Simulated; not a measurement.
**Run report: GaNH5F, geometry relaxation (part 1 of 2)**

The run: geometry relaxation of GaNH5F. Method and program: RHF/def2-SVP.

The input holds or restrains some coordinates. It belongs to a series of runs on one base structure; here: pulled along the bonds that form and break, towards end A. Figures and captions count atoms from 1; the log counts them from 0 in places.

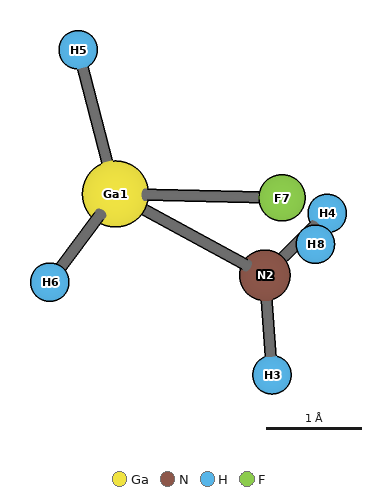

Figure 1. The input geometry (ball-and-stick view, seen at a tilt; atoms are numbered from 1 in the order of the input). Sticks mark near contacts. Bond lengths as drawn: F–Ga 2.00 Å, Ga–H 1.57 Å, Ga–N 2.28 Å and H–N 1.06 Å.

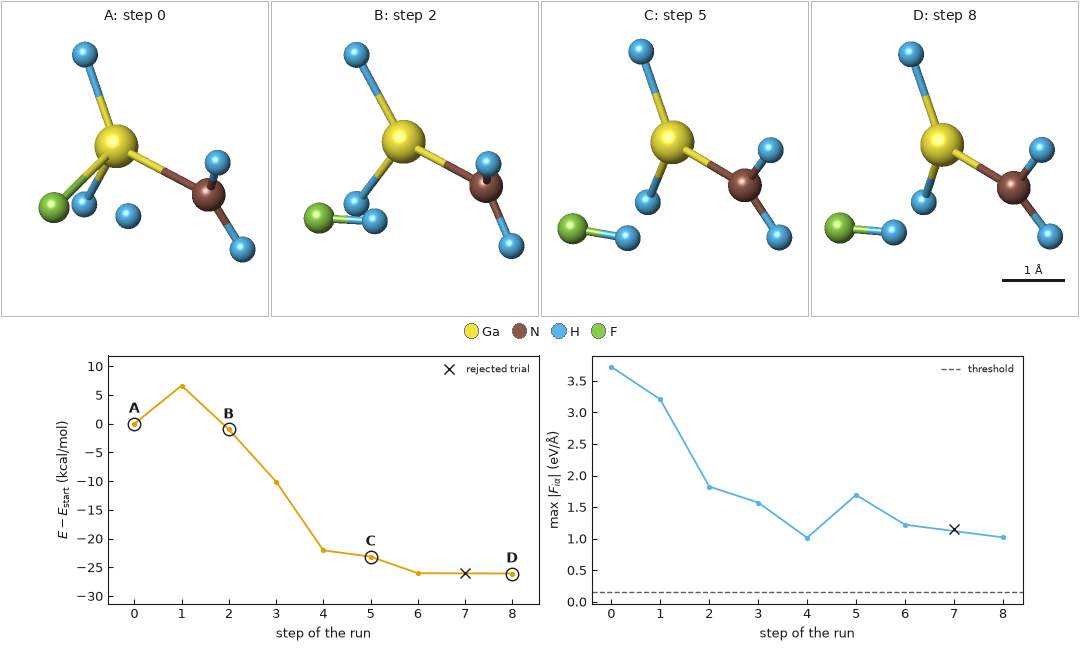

Figure 2. Frames of the restrained relaxation (ball-and-stick view, seen at a tilt) above the curves, on which the letters mark them (the first geometry is step 0 here and step 1 in the log).

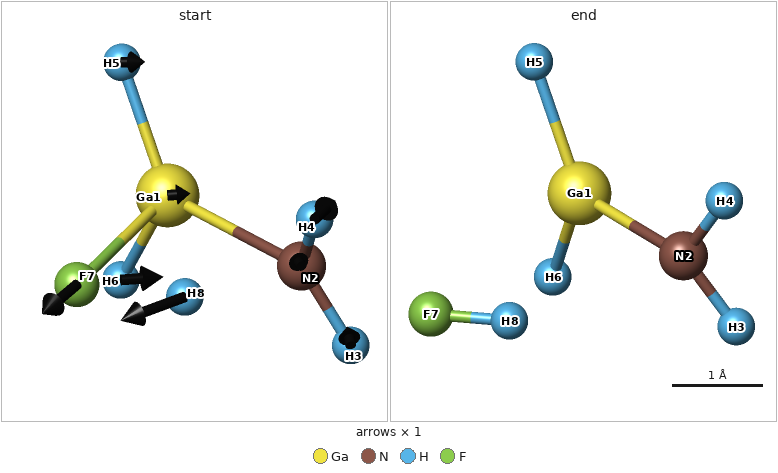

Figure 3. Before (left) and after (right) the restrained relaxation, at one scale (ball-and-stick view, seen at a tilt). The black arrows give the displacements, at true length. Over 8 geometry steps the energy falls by 26.1 kcal/mol. The largest force component goes from 3.7 to 1 eV/Å. The line search rejected the trial step at point 7 (counted from 0) and went back. H8 moves most after the best rigid fit: 0.84 Å. Largest moves by element: H 0.84 Å, F 0.74 Å, Ga 0.26 Å, N 0.25 Å. Distances before and after: Ga1–F7 2.000 → 2.898 Å, Ga1–N2 2.280 → 1.899 Å, F7–H8 1.288 → 0.913 Å, N2–H3 1.060 → 1.003 Å. New bonds form: F7–H8 (1.29 → 0.91 Å). Bonds break: Ga1–F7 (2.00 → 2.90 Å). Among the angles that change: H3–N2–H4 120.0° → 109.8°, H5–Ga1–H6 120.0° → 127.1°, N2–Ga1–H5 120.0° → 116.2°. (Atoms are counted from 1 in the order of the input.)

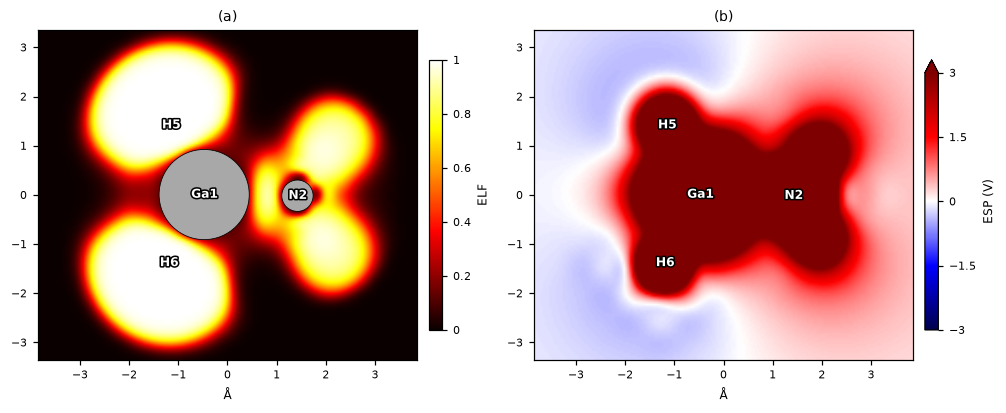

Figure 4. (a) ELF; (b) electrostatic potential on the plane of atoms H5, Ga1 and H6. Grey discs, where drawn, cover atomic cores. The section cuts through Ga, N and H sites. Ga–N (1.90 Å): the ELF peaks at about 0.90 in the valence shell of N, 0.6 Å from its nucleus, and is about 0.40 at the midpoint. Ga–H (1.56 Å): the ELF climbs to about 1 towards the hydrogen, as it does in any bond to H.

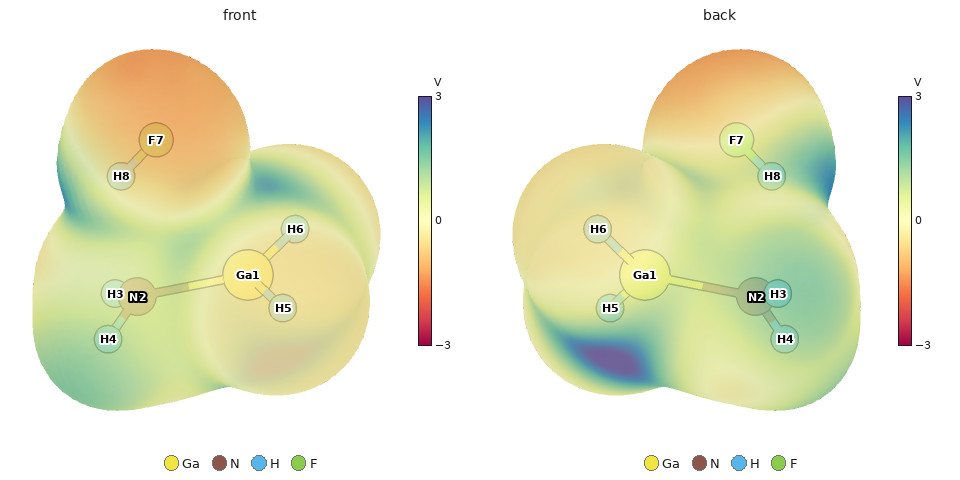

Figure 5. The molecular electrostatic potential painted on the density surface at 0.002 e/bohr³, seen at a tilt and from behind; the colour scale runs from red (negative) to blue (positive).

These pictures come from the run below.

### Input
```yaml
crystal:
  periodic: [false, false, false]
  atoms:
    - { symbol: Ga, position_ang: [0.0, 0.0, 0.0] }
    - { symbol: "N", position_ang: [0.0, 0.0, 2.28] }
    - { symbol: H, position_ang: [-0.877, -0.2713, 2.81] }
    - { symbol: H, position_ang: [0.877, 0.2713, 2.81] }
    - { symbol: H, position_ang: [1.3596, 0.0, -0.785] }
    - { symbol: H, position_ang: [-1.3596, 0.0, -0.785] }
    - { symbol: F, position_ang: [-0.2501, 1.8814, 0.6306] }
    - { symbol: H, position_ang: [-0.1688, 1.2696, 1.7609] }
basis:
  gaussian: { orbitals: def2-SVP }
hamiltonian:
  xc: hf
relax:
  f_tol: 0.15
  max_steps: 25
  restrain:
    - { distance: [0, 6], at: 2.9, k: 30.0 }
    - { distance: [7, 1], at: 2.26, k: 30.0 }
    - { distance: [0, 1], at: 1.93, k: 30.0 }
    - { distance: [7, 6], at: 0.92, k: 30.0 }
output:
  orbitals: {}
```

Command:
```bash
dft run input.yaml --threads 1 --pin off --max-ram 2048MiB --backend cpu --events-out ev --progress --plain --runs-dir out
```

### What the program printed
```
The last accepted step is kept in [file] (removed where the run ends without a failure and the disk answers)
Engine: dft, aarch64-unknown-linux-gnu
Functional definition: HF
  exchange = exact_x
  correlation = 0
916 factors; integrals over basis functions are off by at most 2.9e-4 eV
mean field evaluation 1: about -56587.5445 eV, gradient 3.3e1 eV
mean field evaluation 2: about -56587.5742 eV, gradient 3.4e1 eV
mean field evaluation 4: about -56589.9540 eV, gradient 2.2e0 eV
mean field evaluation 8: about -56589.9780 eV, gradient 2.1e-1 eV
mean field -56589.97814334 eV, -2079.6433387027 hartree, gradient 1.3e-5 eV, S^2 0.000000; 0 other end points of the search recorded, 0 dependent functions left out
the calculation of the forces begins
reference -56589.97814334 eV, -2079.6433387027 hartree; 26, 26 occupied and 59, 59 virtual orbitals, 916 factors
relax step   1: F+E_penalty+E_count = -56589.97814334 eV  Δ(F+E_penalty+E_count) = +0.000e0 eV  max|allowed force component| = 3.723e0 eV/Å  E_restraint = 27.58180119 eV  max|allowed force component, restraints' pulls added| = 2.688e1 eV/Å  Δτ_max = 0.0000 Å  (35 SCF iters, accepted)
  distance Ga 0 - F 6 = 2.0000 Å
  distance H 7 - N 1 = 1.3820 Å
  distance Ga 0 - N 1 = 2.2800 Å
  distance H 7 - F 6 = 1.2878 Å
these checks for a lower state are left out or cut short: starts, cluster_reference, orbital_swaps, neighbouring_geometries, increment
916 factors; integrals over basis functions are off by at most 6.2e-4 eV
mean field evaluation 16: about -56589.6897 eV, gradient 6.5e-3 eV
mean field -56589.68970895 eV, -2079.6327389344 hartree, gradient 5.3e-5 eV, S^2 0.000000; 0 other end points of the search recorded, 0 dependent functions left out
the calculation of the forces begins
reference -56589.68970895 eV, -2079.6327389344 hartree; 26, 26 occupied and 59, 59 virtual orbitals, 916 factors
relax step   2: F+E_penalty+E_count = -56589.68970895 eV  Δ(F+E_penalty+E_count) = +2.884e-1 eV  max|allowed force component| = 3.207e0 eV/Å  E_restraint = 11.71970870 eV  max|allowed force component, restraints' pulls added| = 2.041e1 eV/Å  Δτ_max = 0.1991 Å  (33 SCF iters, accepted)
  distance Ga 0 - F 6 = 2.3097 Å
  distance H 7 - N 1 = 1.6785 Å
  distance Ga 0 - N 1 = 2.1713 Å
  distance H 7 - F 6 = 1.1111 Å
these checks for a lower state are left out or cut short: starts, cluster_reference, orbital_swaps, neighbouring_geometries, increment
916 factors; integrals over basis functions are off by at most 9.2e-4 eV
mean field -56590.02132407 eV, -2079.6449255655 hartree, gradient 1.5e-5 eV, S^2 0.000000; 0 other end points of the search recorded, 0 dependent functions left out
the calculation of the forces begins
reference -56590.02132407 eV, -2079.6449255655 hartree; 26, 26 occupied and 59, 59 virtual orbitals, 916 factors
relax step   3: F+E_penalty+E_count = -56590.02132407 eV  Δ(F+E_penalty+E_count) = -3.316e-1 eV  max|allowed force component| = 1.826e0 eV/Å  E_restraint = 3.48123725 eV  max|allowed force component, restraints' pulls added| = 9.733e0 eV/Å  Δτ_max = 0.1948 Å  (32 SCF iters, accepted)
  distance Ga 0 - F 6 = 2.5505 Å
  distance H 7 - N 1 = 1.9680 Å
  distance Ga 0 - N 1 = 2.0869 Å
  distance H 7 - F 6 = 0.9266 Å
these checks for a lower state are left out or cut short: starts, cluster_reference, orbital_swaps, neighbouring_geometries, increment
916 factors; integrals over basis functions are off by at most 9.3e-4 eV
mean field evaluation 32: about -56590.4149 eV, gradient 2.0e-5 eV
mean field -56590.41489303 eV, -2079.6593889579 hartree, gradient 2.0e-5 eV, S^2 0.000000; 0 other end points of the search recorded, 0 dependent functions left out
the calculation of the forces begins
reference -56590.41489303 eV, -2079.6593889579 hartree; 26, 26 occupied and 59, 59 virtual orbitals, 916 factors
relax step   4: F+E_penalty+E_count = -56590.41489303 eV  Δ(F+E_penalty+E_count) = -3.936e-1 eV  max|allowed force component| = 1.572e0 eV/Å  E_restraint = 0.18003051 eV  max|allowed force component, restraints' pulls added| = 4.184e0 eV/Å  Δτ_max = 0.1947 Å  (31 SCF iters, accepted)
  distance Ga 0 - F 6 = 2.8097 Å
  distance H 7 - N 1 = 2.2147 Å
  distance Ga 0 - N 1 = 1.9567 Å
  distance H 7 - F 6 = 0.8872 Å
these checks for a lower state are left out or cut short: starts, cluster_reference, orbital_swaps, neighbouring_geometries, increment
916 factors; integrals over basis functions are off by at most 9.1e-4 eV
mean field -56590.93395209 eV, -2079.6784640265 hartree, gradient 2.4e-5 eV, S^2 0.000000; 0 other end points of the search recorded, 0 dependent functions left out
the calculation of the forces begins
reference -56590.93395209 eV, -2079.6784640265 hartree; 26, 26 occupied and 59, 59 virtual orbitals, 916 factors
relax step   5: F+E_penalty+E_count = -56590.93395209 eV  Δ(F+E_penalty+E_count) = -5.191e-1 eV  max|allowed force component| = 1.015e0 eV/Å  E_restraint = 0.01720041 eV  max|allowed force component, restraints' pulls added| = 8.420e-1 eV/Å  Δτ_max = 0.1981 Å  (31 SCF iters, accepted)
  distance Ga 0 - F 6 = 2.8865 Å
  distance H 7 - N 1 = 2.2545 Å
  distance Ga 0 - N 1 = 1.9002 Å
  distance H 7 - F 6 = 0.9134 Å
these checks for a lower state are left out or cut short: starts, cluster_reference, orbital_swaps, neighbouring_geometries, increment
916 factors; integrals over basis functions are off by at most 9.6e-4 eV
mean field -56590.98109255 eV, -2079.6801964064 hartree, gradient 1.8e-5 eV, S^2 0.000000; 0 other end points of the search recorded, 0 dependent functions left out
the calculation of the forces begins
reference -56590.98109255 eV, -2079.6801964064 hartree; 26, 26 occupied and 59, 59 virtual orbitals, 916 factors
```

The run behind this (8 atoms in its input) took 13 s (wall time) on one thread of Arm Neoverse V2, with a peak memory of 0.16 GiB. The host was shared, and the program was a development build.
